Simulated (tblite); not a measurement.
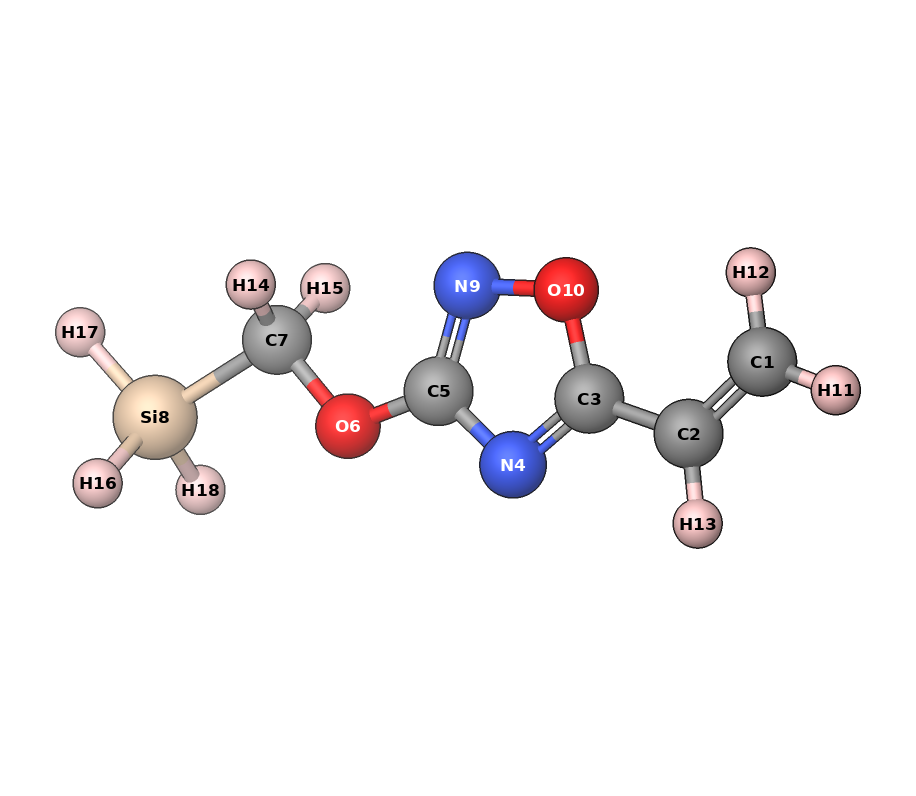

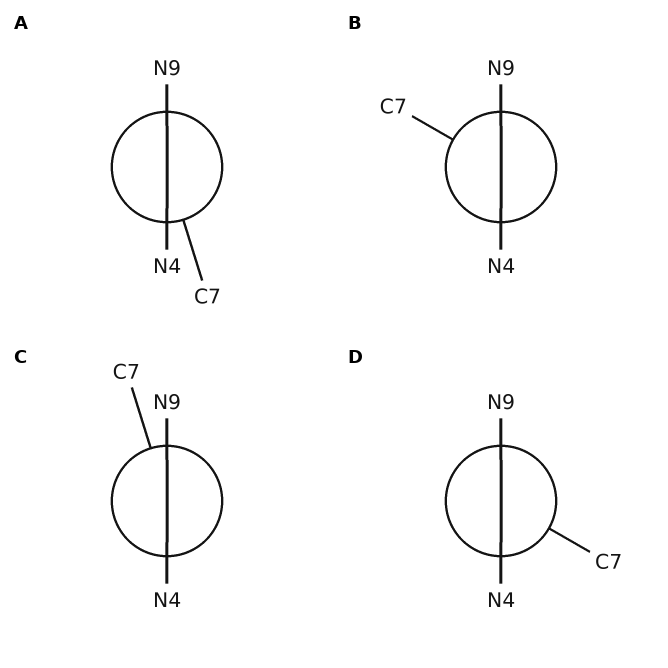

Distant atoms are faded towards the background colour. Bonds that would overlap in a projection are set slightly apart. Computed geometry: GFN2-xTB optimisation. A GFN2-xTB frequency run at this geometry shows a minimum.

**Which Newman projection shows the view along C5–O6, with C5 in front?**

C. The torsion angle N4–C5–O6–C7 is 180°, antiperiplanar (anti).

Run time: the GFN2-xTB harmonic vibrations run behind this (18 atoms in its input) took 1.3 s (wall time) on one thread of Arm Neoverse N1, with a peak memory of 0.18 GiB. The host was shared, so the time is rough.
